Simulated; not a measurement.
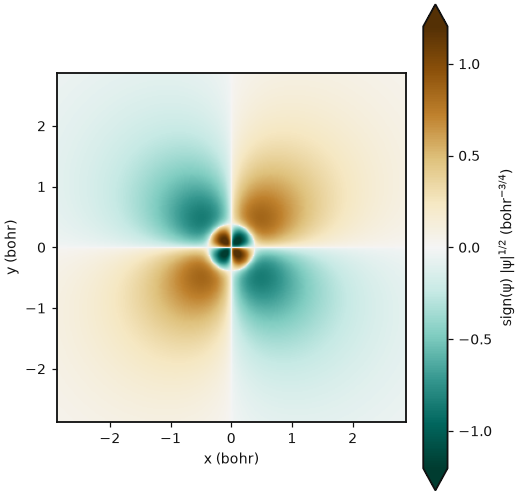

The 4d(xy) orbital. In the xy plane through the nucleus, the colour gives the signed square root of ψ. The radial function comes from the spherical calculation and is multiplied by a real spherical harmonic; the overall sign is chosen so that the largest lobe of P(r) is positive. It has the nodal planes xz and yz and 1 radial node, at r = 0.388 bohr. The outermost maximum of P² lies at 0.882 bohr, ⟨r⟩ = 1.09 bohr, 90 % of the charge lies within 1.69 bohr, and the eigenvalue is −43.0 eV, with 10 electrons in the shell.

# Atomic calculation, with input and output: Sn²⁺

Sn²⁺ (Z = 50, 48 electrons) in the configuration [Kr] 4d10 5s2. Computed at this level: non-relativistic Kohn-Sham, exchange-only LDA, spin-polarised, spherical densities, point nucleus (the in-house radial solver).

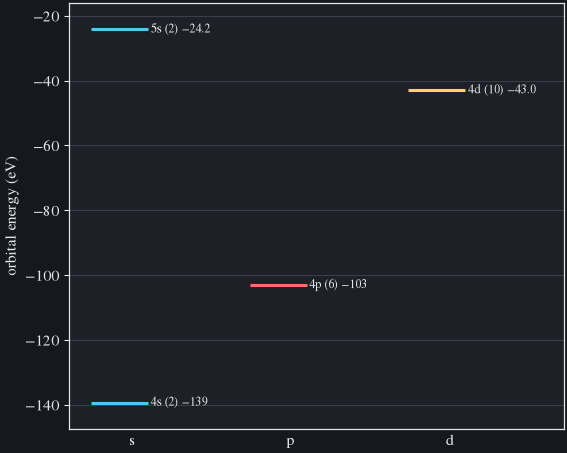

The outer levels are drawn (occupations in brackets). The highest occupied level is 5s at −24.2 eV. From the top down the occupied levels run 5s (−24.2 eV), 4d (−43.0 eV), 4p (−103.1 eV), 4s (−139.4 eV).

These pictures come from the run below.

### Input file
```
Z 50
configuration [Kr] 4d10 5s2
relativity non-relativistic
functional lda,
spin polarised
nucleus point
```

Energies in input and log are in hartree, lengths in bohr.

### The program's output
```
1s      1   1.0000       -1027.30185876
2s      1   1.0000        -152.08128257
2p      1   3.0000        -142.37708572
3s      1   1.0000         -29.69379461
3p      1   3.0000         -25.68543740
3d      1   5.0000         -18.22407755
4s      1   1.0000          -5.12167539
4p      1   3.0000          -3.78756624
4d      1   5.0000          -1.57965504
5s      1   1.0000          -0.88950552
1s      2   1.0000       -1027.30185876
2s      2   1.0000        -152.08128257
2p      2   3.0000        -142.37708572
3s      2   1.0000         -29.69379461
3p      2   3.0000         -25.68543740
3d      2   5.0000         -18.22407755
4s      2   1.0000          -5.12167539
4p      2   3.0000          -3.78756624
4d      2   5.0000          -1.57965504
5s      2   1.0000          -0.88950552
Etot -6014.474335279974
Ekin 6014.4743350106255
Encl -14283.799966658746
Eh 2405.3147111563158
Exc -150.46341478817
err 1.0666478517564671e-09
it 14
```

### Summary

```tsv
quantity	value
outcome	converged
total energy	−6014.4743 hartree
kinetic energy	6014.4743 hartree
electron–nucleus energy	−14283.8000 hartree
Hartree energy	2405.3147 hartree
exchange–correlation energy	−150.463415 hartree
radius at density 0.001 e/bohr³	3.77 bohr
SCF iterations	14
hardware	1 CPU thread, shared host
```

### Remarks

Relativity is left out, which matters for an atom this heavy.

Cost: the run behind this took 0.19 s on one thread (processor not recorded).
